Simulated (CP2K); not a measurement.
# GeSiH4F (SMILES F[SiH][GeH3]): UPade/TZVP-MOLOPT-PBE0-GTH (core potential, ngrids 5)

What is the vertical ionisation energy of GeSiH4F at UPade/TZVP-MOLOPT-PBE0-GTH (core potential, ngrids 5)? 

The calculation is run with CP2K 2026.2.

1 further run of the same task is left out (set aside as unsound or not needed).

## 1. The structure to begin with

The species is GeSiH4F (7 atoms), meant as a doublet with charge 0. SMILES: `F[SiH][GeH3]`. The coordinates come from a PBE0-D4/def2-TZVP relaxation.

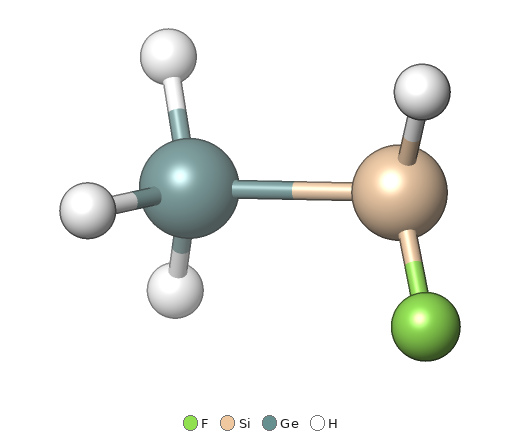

Viewed from a chosen angle; fluorine green, silicon light orange, germanium teal, hydrogen white.

## 2. The energy at UPade/TZVP-MOLOPT-PBE0-GTH (core potential, ngrids 5)

Contents of run.inp:

```
&GLOBAL
    PROJECT run
    RUN_TYPE ENERGY
    PRINT_LEVEL MEDIUM
&END GLOBAL

&FORCE_EVAL
    METHOD QS
    &DFT
        BASIS_SET_FILE_NAME BASIS_MOLOPT_UZH
        POTENTIAL_FILE_NAME GTH_POTENTIALS
        MULTIPLICITY 2
        LSD T
        &QS
            METHOD GAPW_XC
            EPS_DEFAULT 1.0E-10
        &END QS
        &MGRID
            CUTOFF 250
            REL_CUTOFF 50
            NGRIDS 5
        &END MGRID
        &POISSON
            PERIODIC NONE
            POISSON_SOLVER WAVELET
        &END POISSON
        &SCF
            SCF_GUESS ATOMIC
            EPS_SCF 1.0E-05
            MAX_SCF 40
            &OT
                MINIMIZER DIIS
                PRECONDITIONER FULL_ALL
            &END OT
            &OUTER_SCF
                EPS_SCF 1.0E-05
                MAX_SCF 2
            &END OUTER_SCF
        &END SCF
        &XC
            &XC_FUNCTIONAL PADE
            &END XC_FUNCTIONAL
        &END XC
        &PRINT
            &MOMENTS
                PERIODIC F
                REFERENCE COM
                MAX_MOMENT 1
            &END MOMENTS
            &MO_CUBES
                NLUMO 2
                NHOMO -1
                WRITE_CUBE F
            &END MO_CUBES
            &HIRSHFELD OFF
            &END HIRSHFELD
        &END PRINT
    &END DFT
    &SUBSYS
        &CELL
            ABC 11.1 11.1 11.1
            PERIODIC NONE
        &END CELL
        &COORD
            UNIT bohr
            F     -1.5650712    -3.3969717     2.6635690
            Si    -1.6637149    -2.1552326    -0.1122497
            Ge     0.6307906     1.7260758    -0.1542017
            H     -0.6149169    -4.0793518    -1.8929387
            H      0.5474537     2.7688267    -2.8648248
            H     -0.6254993     3.6371559     1.6310226
            H      3.4066093     1.3709963     0.6432628
        &END COORD
        &TOPOLOGY
            &CENTER_COORDINATES
            &END CENTER_COORDINATES
        &END TOPOLOGY
        &KIND F
            BASIS_SET TZVP-MOLOPT-PBE0-GTH-q7
            POTENTIAL GTH-PADE-q7
        &END KIND
        &KIND Si
            BASIS_SET TZVP-MOLOPT-PBE0-GTH-q4
            POTENTIAL GTH-PADE-q4
        &END KIND
        &KIND Ge
            BASIS_SET TZVP-MOLOPT-PBE0-GTH-q4
            POTENTIAL GTH-PADE-q4
        &END KIND
        &KIND H
            BASIS_SET TZVP-MOLOPT-PBE0-GTH-q1
            POTENTIAL GTH-PADE-q1
        &END KIND
    &END SUBSYS
&END FORCE_EVAL
```

The run is started by

```
$ OMP_NUM_THREADS=1 cp2k.psmp -i run.inp > run.out 2>&1
```

The log of the run (excerpt; [...] marks lines left out):

```text
CP2K| version string:                                       CP2K version 2026.2
[...]
 GLOBAL| Method name                                                        CP2K
[...]
 GLOBAL| Run type                                                         ENERGY
[...]
 DFT| Spin unrestricted (spin-polarized) Kohn-Sham calculation               UKS
 DFT| Multiplicity                                                             2
[...]
 DFT| Charge                                                                   0
[...]
 FUNCTIONAL| PADE:
 QS| Method:                                                             GAPW_XC
[...]
 QS| Density cutoff [a.u.]:                                                125.0
[...]
 QS| Relative density cutoff [a.u.]:                                        25.0
[...]
                             - Atoms:                                          7
[...]
                             - Spherical basis functions:                     75
[...]
 Number of electrons:                                                         10
[...]
     1 OT DIIS     0.15E+00    0.9     0.10239383       -32.9786790327 -3.30E+01
[...]
    23 OT DIIS     0.15E+00    0.9     0.00000719       -34.4013869358 -5.49E-08
  *** SCF run converged in    23 steps ***
[...]
  Overlap energy of the core charge distribution:               0.00000188052707
  Self energy of the core charge distribution:                -87.51264869340154
  Core Hamiltonian energy:                                     23.83726359832727
  Hartree energy:                                              37.43501465280101
  Exchange-correlation energy:                                 -7.06191367561579
[...]
                     Mulliken Population Analysis
 #  Atom  Element  Kind  Atomic population (alpha,beta) Net charge  Spin moment
       1     F        1         3.681079     3.654102    -0.335180     0.026977
       2     Si       2         2.183691     1.343431     0.472878     0.840260
       3     Ge       3         2.063344     1.999213    -0.062557     0.064131
       4     H        4         0.538180     0.505676    -0.043856     0.032504
       5     H        4         0.506780     0.509232    -0.016012    -0.002452
       6     H        4         0.501236     0.506782    -0.008018    -0.005546
       7     H        4         0.525689     0.481564    -0.007253     0.044125
 # Total charge and spin       10.000000     9.000000     0.000000     1.000000
[...]
  Dipole moment [Debye]
    X=  0.2817827E+00 Y=  0.6427524E+00 Z= -0.1086413E+01  Total=      1.2933775
[...]
 WARNING : did not converge in ot_eigensolver
 number of iterations          299  exceeded maximum
 current gradient / target gradient   1.0533510022109921E-003  /    1.0000000000000001E-005
[...]
 WARNING : did not converge in ot_eigensolver
 number of iterations          299  exceeded maximum
 current gradient / target gradient   1.0706642522932466E-004  /    1.0000000000000001E-005
[...]
 HOMO - LUMO gap [eV] :    3.501001
 ENERGY| Total FORCE_EVAL ( QS ) energy [hartree]            -34.401386935818351
[...]
```

It took 24 s on 1 thread of Arm Neoverse V2, shared host; peak memory 0.65 GiB.

## 3. The singlet cation

Contents of molecule.inp:

```
&GLOBAL
  PROJECT_NAME molecule
  RUN_TYPE ENERGY
  PRINT_LEVEL MEDIUM
&END

&FORCE_EVAL
  METHOD QS
  &DFT
    BASIS_SET_FILE_NAME BASIS_MOLOPT_UZH
    POTENTIAL_FILE_NAME GTH_POTENTIALS
    CHARGE 1
    MULTIPLICITY 1
    &QS
      METHOD GAPW_XC
      EPS_DEFAULT 1.0E-10
    &END
    &MGRID
      CUTOFF 250
      REL_CUTOFF 50
      NGRIDS 5
    &END
    ! isolated system
    &POISSON
      PERIODIC NONE
      POISSON_SOLVER WAVELET
    &END
    &SCF
      SCF_GUESS ATOMIC
      EPS_SCF 5.0E-07
      MAX_SCF 80
      ADDED_MOS 3
      &DIAGONALIZATION
        ALGORITHM STANDARD
      &END
      &MIXING
        METHOD BROYDEN_MIXING
        ALPHA 0.3
        NBUFFER 8
      &END
    &END
    ! functional
    &XC
      &XC_FUNCTIONAL PADE
      &END
    &END
    &PRINT
      &MOMENTS
        PERIODIC F
        REFERENCE COM
        MAX_MOMENT 1
      &END
      &MO ON
        ENERGIES T
        OCCUPATION_NUMBERS T
        NDIGITS 6
        &EACH
          QS_SCF 0
        &END
        ADD_LAST NUMERIC
      &END
      &HIRSHFELD OFF
      &END
    &END
  &END
  ! structure
  &SUBSYS
    &CELL
      ABC [angstrom] 11.1 11.1 11.1
      PERIODIC NONE
    &END
    &COORD
      UNIT bohr
      F     -1.5650712    -3.3969717     2.6635690
      Si    -1.6637149    -2.1552326    -0.1122497
      Ge     0.6307906     1.7260758    -0.1542017
      H     -0.6149169    -4.0793518    -1.8929387
      H      0.5474537     2.7688267    -2.8648248
      H     -0.6254993     3.6371559     1.6310226
      H      3.4066093     1.3709963     0.6432628
    &END
    &TOPOLOGY
      &CENTER_COORDINATES
      &END
    &END
    &KIND F
      BASIS_SET TZVP-MOLOPT-PBE0-GTH-q7
      POTENTIAL GTH-PADE-q7
    &END
    &KIND Si
      BASIS_SET TZVP-MOLOPT-PBE0-GTH-q4
      POTENTIAL GTH-PADE-q4
    &END
    &KIND Ge
      BASIS_SET TZVP-MOLOPT-PBE0-GTH-q4
      POTENTIAL GTH-PADE-q4
    &END
    &KIND H
      BASIS_SET TZVP-MOLOPT-PBE0-GTH-q1
      POTENTIAL GTH-PADE-q1
    &END
  &END
&END
```

The run is started by

```
$ OMP_NUM_THREADS=1 cp2k.psmp -i molecule.inp > molecule.out 2>&1
```

The log of the run (excerpt; [...] marks lines left out):

```text
CP2K| version string:                                       CP2K version 2026.2
[...]
 GLOBAL| Method name                                                        CP2K
[...]
 GLOBAL| Run type                                                         ENERGY
[...]
 DFT| Spin restricted Kohn-Sham (RKS) calculation                            RKS
 DFT| Multiplicity                                                             1
[...]
 DFT| Charge                                                                   1
[...]
 FUNCTIONAL| PADE:
 QS| Method:                                                             GAPW_XC
[...]
 QS| Density cutoff [a.u.]:                                                125.0
[...]
 QS| Relative density cutoff [a.u.]:                                        25.0
[...]
                             - Atoms:                                          7
[...]
                             - Spherical basis functions:                     75
[...]
 Number of electrons:                                                         18
[...]
     1 NoMix/Diag. 0.30E+00    0.7     0.79506191       -33.4188522783 -3.34E+01
[...]
    60 Broy./Diag. 0.30E+00    0.7     0.00000025       -34.0978443295  1.65E-06
  *** SCF run converged in    60 steps ***
[...]
  Overlap energy of the core charge distribution:               0.00000188052707
  Self energy of the core charge distribution:                -87.51264869340154
  Core Hamiltonian energy:                                     23.47177692681195
  Hartree energy:                                              37.80392234022464
  Exchange-correlation energy:                                 -6.78006323019750
[...]
  Dipole moment [Debye]
    X= -0.1783056E+01 Y= -0.1719768E+01 Z= -0.2173977E+01  Total=      3.2959167
 ENERGY| Total FORCE_EVAL ( QS ) energy [hartree]            -34.097844329480807
[...]
```

It took 40 s on 1 thread of Arm Neoverse V2, shared host; peak memory 0.97 GiB.

## 4. Outcome

At UPade/TZVP-MOLOPT-PBE0-GTH (core potential, ngrids 5):

| quantity | value |
| --- | --- |
| doublet GeSiH4F: total energy | -34.40139 Eh |
| doublet GeSiH4F: dipole moment | 1.29 D |
| doublet GeSiH4F: HOMO energy (highest over α and β) | -5.13 eV |
| doublet GeSiH4F: LUMO energy (lowest over α and β) | -3.87 eV |
| doublet GeSiH4F: ⟨S²⟩ | 0.752 |
| singlet cation: total energy | -34.09784 Eh |
| singlet cation: HOMO energy | -13.56 eV |
| singlet cation: LUMO energy | -11.29 eV |
| singlet cation: HOMO–LUMO gap | 2.26 eV |
| vertical ionisation energy (to the singlet cation) | 8.260 eV |

In words: The vertical ionisation energy comes to 8.26 eV (797 kJ/mol). Only the singlet of the ionised species was computed; a triplet could lie lower.
